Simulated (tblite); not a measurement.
# B6SiH12: saddle-point search

- system: B6SiH12 (nido-B6H10 (SiH3 for H, site d on B))
- method: GFN2-xTB saddle search (eigenvector following) and harmonic vibrations, gas phase (tblite 0.8.0)

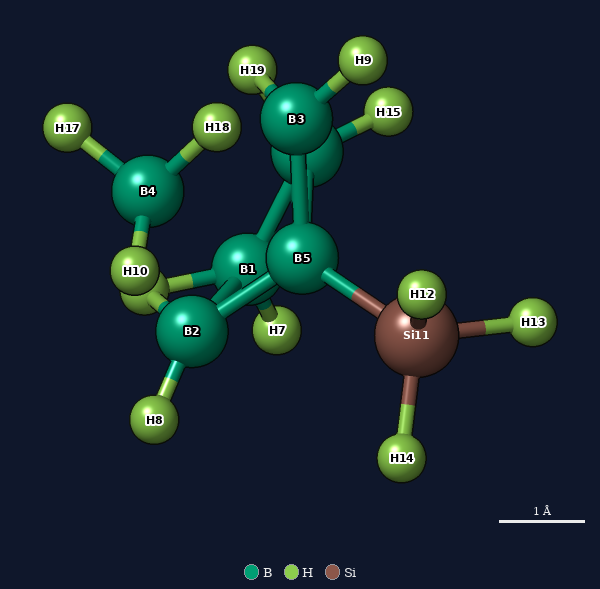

Figure 1. The starting structure (ball-and-stick view, seen at a tilt; atoms are numbered from 1 in the order of the input). Bond lengths as drawn: B–B 1.61 to 1.88 Å, B–H 1.16 to 1.36 Å, B–Si 1.97 Å and H–Si 1.48 Å.

**Input**
```
{"job": {"xc": "GFN2-xTB", "basis": "xTB", "kind": "saddle"}, "charge": 0, "multiplicity": 1}
B     -1.429337    -1.189505    -0.476529
B     -1.286258    -0.004191     0.842554
B      0.724216     0.557099    -1.156450
B     -0.543182     1.765444    -0.102860
B      0.143597    -0.303766     0.177173
B     -0.280343    -0.864994    -1.567982
H     -1.849348    -2.261150    -0.209915
H     -1.762380     0.092345     1.905427
H      1.826065     0.674542    -1.558820
H     -0.530788     1.994218     1.035163
Si     1.582042    -0.720578     1.457223
H      2.558047     0.377145     1.627026
H      2.400390    -1.885978     1.070900
H      1.147227    -1.009066     2.837845
H      0.313755    -1.647599    -2.223465
H     -2.251405    -0.271803    -0.082289
H     -1.228727     2.455606    -0.876322
H      0.602840     1.887128    -0.567915
H     -0.136412     0.355103    -2.130762
```

The first line tells a small driver script what to run in tblite; the rest is the geometry in Å.

Run on 1 CPU thread, shared host.

Launched with:
```bash
OMP_NUM_THREADS=1 python <driver script> task.json out
```

**What the program printed**
```
step      E/eV     max force
  0    -411.25092   1.4752
  1    -411.44428   1.2326
  2    -411.60180   1.0095
  3    -411.72969   0.7406
  4    -411.81633   0.4450
  5    -411.84195   0.3126
  6    -411.83702   0.1274
  7    -411.83207   0.1693
  8    -411.83272   0.0731
  9    -411.83416   0.0433
 10    -411.83392   0.0159
 11    -411.83387   0.0462
 12    -411.83396   0.0078
 13    -411.83400   0.0233
 14    -411.83400   0.0054
 15    -411.83403   0.0092
 16    -411.83407   0.0067
 17    -411.83409   0.0196
 18    -411.83413   0.0014
lowest wavenumbers (cm-1): -402.7 20.8 127.9 164.3 205.9 258.0
```

**Trajectory as extended XYZ (Å, eV, eV/Å), 12 frames, from step=0 to step=18**
```
19
Properties=species:S:1:pos:R:3:forces:R:3 step=0 energy=-411.25092
B    -1.4293   -1.1895   -0.4765    0.0050   0.0240   0.0010
B    -1.2863   -0.0042    0.8426   -0.4880  -0.1920  -0.9500
B     0.7242    0.5571   -1.1565    0.0090  -0.0870  -0.0270
B    -0.5432    1.7654   -0.1029    0.0210  -0.0190   0.0240
B     0.1436   -0.3038    0.1772   -0.0010   0.0010   0.0330
B    -0.2803   -0.8650   -1.5680    0.0230   0.0360  -0.0060
H    -1.8493   -2.2611   -0.2099    0.0010   0.0240   0.0180
H    -1.7624    0.0923    1.9054   -0.0030   0.0230   0.0070
H     1.8261    0.6745   -1.5588   -0.0050   0.0200  -0.0070
H    -0.5308    1.9942    1.0352    0.4870   1.3220   0.0970
Si    1.5820   -0.7206    1.4572    0.0060   0.0050  -0.0040
H     2.5580    0.3771    1.6270    0.0150   0.0080   0.0060
H     2.4004   -1.8860    1.0709    0.0060  -0.0230  -0.0150
H     1.1472   -1.0091    2.8378    0.0000  -0.0250   0.0070
H     0.3138   -1.6476   -2.2235   -0.0160   0.0170   0.0040
H    -2.2514   -0.2718   -0.0823   -0.0030   0.0350  -0.0050
H    -1.2287    2.4556   -0.8763   -0.0400  -1.2570   0.7710
H     0.6028    1.8871   -0.5679   -0.0220   0.0820   0.0440
H    -0.1364    0.3551   -2.1308    0.0050   0.0090   0.0020
19
Properties=species:S:1:pos:R:3:forces:R:3 step=1 energy=-411.44428
B    -1.4194   -1.1919   -0.4738    0.0090   0.0270  -0.0040
B    -1.2976   -0.0032    0.8287   -0.3820  -0.1180  -0.7500
B     0.7157    0.5500   -1.1601    0.0250  -0.0890  -0.0580
B    -0.5044    1.7500   -0.0995    0.0090  -0.0260   0.0740
B     0.1460   -0.2813    0.1778    0.0080  -0.0070   0.0380
B    -0.2811   -0.8695   -1.5748    0.0330   0.0390  -0.0030
H    -1.8307   -2.2628   -0.1906   -0.0040   0.0380   0.0160
H    -1.7694    0.0852    1.8951   -0.0050   0.0500  -0.0190
H     1.8102    0.6930   -1.5680   -0.0010   0.0310  -0.0220
H    -0.5278    2.0422    1.0295    0.3970   1.0290   0.0540
Si    1.5771   -0.7211    1.4570    0.0130   0.0040  -0.0060
H     2.5792    0.3536    1.6227    0.0110  -0.0010   0.0040
H     2.3656   -1.9077    1.0692    0.0020  -0.0110  -0.0070
H     1.1401   -0.9997    2.8392    0.0000  -0.0210   0.0040
H     0.3144   -1.6501   -2.2307   -0.0080   0.0190   0.0030
H    -2.2507   -0.2702   -0.0925   -0.0020   0.0430  -0.0200
H    -1.2427    2.3619   -0.8712   -0.0190  -1.0490   0.6470
H     0.6288    1.9744   -0.5265   -0.0900   0.0330   0.0500
H    -0.1533    0.3470   -2.1317    0.0050   0.0070  -0.0010
19
Properties=species:S:1:pos:R:3:forces:R:3 step=3 energy=-411.72969
B    -1.3942   -1.1966   -0.4733    0.0130   0.0150  -0.0070
B    -1.3104    0.0202    0.7825   -0.2060  -0.0640  -0.3990
B     0.7027    0.5063   -1.1963    0.0940  -0.0250  -0.1030
B    -0.4265    1.7013   -0.0543    0.0020   0.0750   0.0340
B     0.1604   -0.2562    0.1675    0.0470  -0.0340   0.0570
B    -0.2806   -0.8854   -1.6018    0.0330   0.0040   0.0070
H    -1.7905   -2.2619   -0.1511   -0.0300   0.0620   0.0140
H    -1.7857    0.1065    1.8484   -0.0090   0.0630  -0.0380
H     1.7717    0.7393   -1.6271   -0.0690   0.0230  -0.0080
H    -0.4932    2.0887    1.0565    0.1880   0.5060   0.0210
Si    1.5660   -0.7112    1.4639    0.0320  -0.0300  -0.0090
H     2.6104    0.3259    1.6086    0.0020  -0.0220   0.0010
H     2.3022   -1.9435    1.1091    0.0000   0.0140   0.0120
H     1.1118   -0.9386    2.8517    0.0070  -0.0120  -0.0160
H     0.3002   -1.6557   -2.2809    0.0010  -0.0020   0.0140
H    -2.2437   -0.2648   -0.1340    0.0090   0.0540  -0.0400
H    -1.2557    2.1739   -0.8071    0.0610  -0.6020   0.4270
H     0.6560    2.1223   -0.4175   -0.1810  -0.0120   0.0380
H    -0.2008    0.3294   -2.1447    0.0060  -0.0140  -0.0040
19
Properties=species:S:1:pos:R:3:forces:R:3 step=4 energy=-411.81633
B    -1.3740   -1.1999   -0.4688    0.0020   0.0020   0.0060
B    -1.3150    0.0414    0.7501   -0.1230  -0.0430  -0.2200
B     0.6949    0.4878   -1.2186    0.1470   0.0620  -0.0640
B    -0.4050    1.6912   -0.0234   -0.0230   0.0930   0.0160
B     0.1768   -0.2447    0.1675    0.0210  -0.0240   0.0230
B    -0.2634   -0.9049   -1.6042    0.0230  -0.0010   0.0160
H    -1.7752   -2.2536   -0.1167   -0.0400   0.0660  -0.0010
H    -1.8114    0.1408    1.8055   -0.0040   0.0380  -0.0360
H     1.7449    0.7832   -1.6594   -0.1110  -0.0060   0.0080
H    -0.4951    2.1113    1.0800    0.1130   0.2710   0.0180
Si    1.5703   -0.7193    1.4642    0.0670  -0.0410   0.0030
H     2.6543    0.2829    1.5857   -0.0270  -0.0550   0.0010
H     2.2593   -1.9868    1.1272   -0.0140   0.0500   0.0290
H     1.1106   -0.9051    2.8578    0.0200  -0.0090  -0.0290
H     0.3154   -1.6701   -2.2892    0.0050  -0.0100   0.0130
H    -2.2292   -0.2515   -0.1793    0.0260   0.0260  -0.0310
H    -1.2757    2.0881   -0.7599    0.0770  -0.3460   0.2690
H     0.6382    2.1998   -0.3667   -0.1690  -0.0570  -0.0210
H    -0.2208    0.3097   -2.1517    0.0080  -0.0170   0.0000
19
Properties=species:S:1:pos:R:3:forces:R:3 step=6 energy=-411.83702
B    -1.3518   -1.1945   -0.4532   -0.0060  -0.0120   0.0040
B    -1.3085    0.0645    0.7253   -0.0340   0.0130  -0.0300
B     0.6812    0.4811   -1.2362    0.0800   0.0660  -0.0170
B    -0.3939    1.7210   -0.0198   -0.0200   0.0470   0.0500
B     0.2093   -0.2245    0.1736   -0.0090  -0.0020  -0.0040
B    -0.2257   -0.9442   -1.5834    0.0080   0.0090   0.0090
H    -1.8036   -2.2114   -0.0614   -0.0040   0.0270  -0.0120
H    -1.8351    0.1730    1.7644    0.0010   0.0010  -0.0110
H     1.6863    0.8708   -1.6988   -0.0590  -0.0230   0.0130
H    -0.6022    2.1213    1.0853    0.0480   0.0330  -0.0530
Si    1.5957   -0.7536    1.4562    0.0330  -0.0010   0.0000
H     2.7330    0.1865    1.5660   -0.0240  -0.0280  -0.0030
H     2.2208   -2.0539    1.1243   -0.0140   0.0290   0.0080
H     1.1413   -0.9171    2.8536    0.0080  -0.0030  -0.0080
H     0.3601   -1.7210   -2.2486    0.0000   0.0030   0.0070
H    -2.1867   -0.2011   -0.2370    0.0120  -0.0110  -0.0010
H    -1.2801    2.0063   -0.7740    0.0680  -0.0670   0.0760
H     0.5944    2.3505   -0.2731   -0.0980  -0.0760  -0.0290
H    -0.2343    0.2461   -2.1631    0.0110  -0.0050   0.0020
19
Properties=species:S:1:pos:R:3:forces:R:3 step=8 energy=-411.83272
B    -1.3488   -1.1806   -0.4396    0.0020   0.0000  -0.0040
B    -1.3096    0.0841    0.7336   -0.0020  -0.0110   0.0000
B     0.6756    0.4990   -1.2324   -0.0250  -0.0550  -0.0060
B    -0.4067    1.7195   -0.0290   -0.0110  -0.0130  -0.0330
B     0.2118   -0.2120    0.1805    0.0030   0.0050   0.0010
B    -0.2050   -0.9496   -1.5564   -0.0020   0.0040  -0.0120
H    -1.8243   -2.1837   -0.0445    0.0060  -0.0080  -0.0010
H    -1.8420    0.1685    1.7725    0.0060   0.0070  -0.0040
H     1.6637    0.9181   -1.6968    0.0070   0.0020   0.0020
H    -0.7260    2.1191    1.0479   -0.0100  -0.0070   0.0010
Si    1.6096   -0.7665    1.4396    0.0150   0.0020   0.0040
H     2.7791    0.1348    1.5234   -0.0200  -0.0090  -0.0020
H     2.1878   -2.0831    1.0897   -0.0070   0.0170   0.0090
H     1.1863   -0.9219    2.8472    0.0000   0.0030  -0.0050
H     0.3936   -1.7426   -2.1916   -0.0110   0.0160  -0.0020
H    -2.1740   -0.1717   -0.2400   -0.0040  -0.0070   0.0040
H    -1.2323    1.9866   -0.8503    0.0110  -0.0070   0.0250
H     0.5812    2.3645   -0.1831    0.0390   0.0600   0.0150
H    -0.2202    0.2177   -2.1707    0.0020   0.0010   0.0080
19
Properties=species:S:1:pos:R:3:forces:R:3 step=9 energy=-411.83416
B    -1.3566   -1.1798   -0.4384    0.0010  -0.0040  -0.0020
B    -1.3039    0.0844    0.7337   -0.0040   0.0000   0.0040
B     0.6729    0.4839   -1.2427   -0.0240  -0.0360  -0.0020
B    -0.3875    1.7196   -0.0318    0.0070  -0.0070  -0.0200
B     0.2140   -0.2192    0.1735    0.0000   0.0070  -0.0010
B    -0.2192   -0.9578   -1.5638   -0.0030   0.0030  -0.0050
H    -1.8370   -2.1791   -0.0382    0.0090   0.0040  -0.0030
H    -1.8298    0.1706    1.7755    0.0040   0.0060  -0.0010
H     1.6583    0.9004   -1.7153    0.0060   0.0030   0.0030
H    -0.7044    2.1050    1.0526   -0.0210  -0.0140  -0.0260
Si    1.6072   -0.7594    1.4439    0.0010  -0.0120   0.0130
H     2.7277    0.1936    1.5859   -0.0050  -0.0030  -0.0010
H     2.2556   -2.0364    1.0728   -0.0060   0.0120   0.0030
H     1.1552   -0.9798    2.8351    0.0070   0.0060  -0.0200
H     0.3672   -1.7542   -2.2058   -0.0080   0.0140   0.0040
H    -2.1740   -0.1633   -0.2361   -0.0030  -0.0060   0.0060
H    -1.2154    1.9960   -0.8475    0.0170  -0.0050   0.0220
H     0.6020    2.3659   -0.1785    0.0180   0.0340   0.0180
H    -0.2323    0.2094   -2.1749    0.0030   0.0000   0.0070
19
Properties=species:S:1:pos:R:3:forces:R:3 step=11 energy=-411.83387
B    -1.3459   -1.1887   -0.4525    0.0000   0.0000   0.0000
B    -1.3092    0.0674    0.7288    0.0000   0.0000   0.0000
B     0.6766    0.4949   -1.2348    0.0000   0.0000   0.0000
B    -0.3975    1.7167   -0.0199    0.0000   0.0000   0.0000
B     0.2130   -0.2179    0.1745    0.0010   0.0000   0.0010
B    -0.2110   -0.9434   -1.5750    0.0000   0.0000   0.0000
H    -1.8110   -2.1991   -0.0627    0.0000   0.0010   0.0000
H    -1.8381    0.1544    1.7687    0.0000   0.0000  -0.0010
H     1.6666    0.9121   -1.6980   -0.0010   0.0000   0.0000
H    -0.6942    2.1015    1.0692    0.0000   0.0000   0.0000
Si    1.6047   -0.7577    1.4464    0.0330  -0.0140   0.0260
H     2.7943    0.1225    1.4860   -0.0340  -0.0290   0.0010
H     2.1509   -2.1030    1.1525   -0.0150   0.0420   0.0120
H     1.1823   -0.8398    2.8629    0.0160   0.0020  -0.0400
H     0.3810   -1.7260   -2.2277    0.0000   0.0010   0.0000
H    -2.1775   -0.1877   -0.2410    0.0000   0.0000   0.0000
H    -1.2420    1.9884   -0.8183    0.0000   0.0000   0.0000
H     0.5844    2.3720   -0.1896    0.0000   0.0000   0.0000
H    -0.2273    0.2336   -2.1694    0.0000   0.0000   0.0000
19
Properties=species:S:1:pos:R:3:forces:R:3 step=13 energy=-411.83400
B    -1.3469   -1.1881   -0.4514    0.0000   0.0000   0.0000
B    -1.3090    0.0687    0.7291    0.0000   0.0000   0.0000
B     0.6766    0.4936   -1.2352    0.0000   0.0000   0.0000
B    -0.3965    1.7168   -0.0210    0.0000   0.0000   0.0000
B     0.2128   -0.2181    0.1747    0.0000   0.0000   0.0000
B    -0.2121   -0.9443   -1.5743    0.0000   0.0000   0.0000
H    -1.8126   -2.1979   -0.0609    0.0000   0.0000   0.0000
H    -1.8376    0.1567    1.7691    0.0000   0.0000   0.0000
H     1.6668    0.9097   -1.6988    0.0000   0.0000   0.0000
H    -0.6927    2.1026    1.0679    0.0000   0.0000   0.0000
Si    1.6047   -0.7578    1.4464    0.0160  -0.0070   0.0130
H     2.7872    0.1291    1.4957   -0.0170  -0.0150   0.0000
H     2.1607   -2.0960    1.1456   -0.0080   0.0210   0.0060
H     1.1798   -0.8529    2.8601    0.0080   0.0010  -0.0200
H     0.3793   -1.7277   -2.2266    0.0000   0.0000   0.0000
H    -2.1777   -0.1864   -0.2403    0.0000   0.0000   0.0000
H    -1.2409    1.9886   -0.8193    0.0000   0.0000   0.0000
H     0.5858    2.3713   -0.1913    0.0000   0.0000   0.0000
H    -0.2276    0.2323   -2.1694    0.0000   0.0000   0.0000
19
Properties=species:S:1:pos:R:3:forces:R:3 step=14 energy=-411.83400
B    -1.3493   -1.1868   -0.4488    0.0000   0.0000   0.0000
B    -1.3086    0.0718    0.7298    0.0000   0.0000   0.0000
B     0.6766    0.4904   -1.2362    0.0000   0.0000   0.0000
B    -0.3939    1.7172   -0.0233    0.0000   0.0000   0.0000
B     0.2124   -0.2187    0.1749    0.0000   0.0000   0.0000
B    -0.2148   -0.9465   -1.5727    0.0000   0.0000   0.0000
H    -1.8165   -2.1952   -0.0565    0.0000   0.0000   0.0000
H    -1.8364    0.1622    1.7700    0.0000   0.0000   0.0000
H     1.6672    0.9042   -1.7010    0.0000   0.0000   0.0000
H    -0.6889    2.1051    1.0651    0.0000   0.0000   0.0000
Si    1.6045   -0.7580    1.4465   -0.0040   0.0020  -0.0030
H     2.7707    0.1461    1.5192    0.0040   0.0030   0.0000
H     2.1846   -2.0800    1.1282    0.0010  -0.0050  -0.0010
H     1.1731   -0.8845    2.8541   -0.0020   0.0000   0.0050
H     0.3750   -1.7319   -2.2241    0.0000   0.0000   0.0000
H    -2.1782   -0.1833   -0.2387    0.0000   0.0000   0.0000
H    -1.2383    1.9890   -0.8218    0.0000   0.0000   0.0000
H     0.5894    2.3697   -0.1951    0.0000   0.0000   0.0000
H    -0.2286    0.2292   -2.1696    0.0000   0.0000   0.0000
19
Properties=species:S:1:pos:R:3:forces:R:3 step=16 energy=-411.83407
B    -1.3447   -1.1893   -0.4536    0.0000   0.0000   0.0000
B    -1.3092    0.0660    0.7285    0.0000   0.0000   0.0000
B     0.6765    0.4964   -1.2344    0.0000   0.0000   0.0000
B    -0.3987    1.7165   -0.0190    0.0000   0.0000   0.0000
B     0.2133   -0.2177    0.1743    0.0000   0.0000   0.0000
B    -0.2099   -0.9424   -1.5758    0.0000   0.0000   0.0000
H    -1.8090   -2.2003   -0.0646    0.0000   0.0000   0.0000
H    -1.8384    0.1520    1.7684    0.0000   0.0000   0.0000
H     1.6663    0.9146   -1.6972    0.0000   0.0000   0.0000
H    -0.6957    2.1002    1.0704    0.0000   0.0000   0.0000
Si    1.6048   -0.7577    1.4463    0.0050  -0.0020   0.0040
H     2.7997    0.1117    1.4766   -0.0050  -0.0040   0.0000
H     2.1397   -2.1071    1.1625   -0.0020   0.0060   0.0020
H     1.1872   -0.8258    2.8628    0.0020   0.0000  -0.0060
H     0.3829   -1.7240   -2.2289    0.0000   0.0000   0.0000
H    -2.1771   -0.1891   -0.2416    0.0000   0.0000   0.0000
H    -1.2433    1.9881   -0.8172    0.0000   0.0000   0.0000
H     0.5826    2.3729   -0.1881    0.0000   0.0000   0.0000
H    -0.2270    0.2350   -2.1694    0.0000   0.0000   0.0000
19
Properties=species:S:1:pos:R:3:forces:R:3 step=18 energy=-411.83413
B    -1.3412   -1.1912   -0.4574    0.0000   0.0000   0.0000
B    -1.3096    0.0614    0.7275    0.0000   0.0000   0.0000
B     0.6764    0.5011   -1.2332    0.0000   0.0000   0.0000
B    -0.4022    1.7160   -0.0157    0.0000   0.0000   0.0000
B     0.2141   -0.2170    0.1737    0.0000   0.0000   0.0000
B    -0.2062   -0.9391   -1.5783    0.0000   0.0000   0.0000
H    -1.8032   -2.2041   -0.0708    0.0000   0.0000   0.0000
H    -1.8397    0.1441    1.7672    0.0000   0.0000   0.0000
H     1.6655    0.9227   -1.6943    0.0000   0.0000   0.0000
H    -0.7007    2.0963    1.0745    0.0000   0.0000   0.0000
Si    1.6050   -0.7575    1.4462    0.0010   0.0000   0.0010
H     2.8204    0.0831    1.4450   -0.0010  -0.0010   0.0000
H     2.1049   -2.1255    1.1906   -0.0010   0.0010   0.0000
H     1.1995   -0.7809    2.8673    0.0000   0.0000  -0.0010
H     0.3888   -1.7179   -2.2328    0.0000   0.0000   0.0000
H    -2.1762   -0.1935   -0.2438    0.0000   0.0000   0.0000
H    -1.2472    1.9874   -0.8136    0.0000   0.0000   0.0000
H     0.5774    2.3753   -0.1828    0.0000   0.0000   0.0000
H    -0.2258    0.2395   -2.1693    0.0000   0.0000   0.0000
```

**Summary**

- outcome: converged
- total energy: −411.8341 eV
- point group: C1
- wall time: 5.1 s
- peak memory: 0.18 GiB

Hardware used: one thread of Arm Neoverse V1. The machine was shared with other jobs.
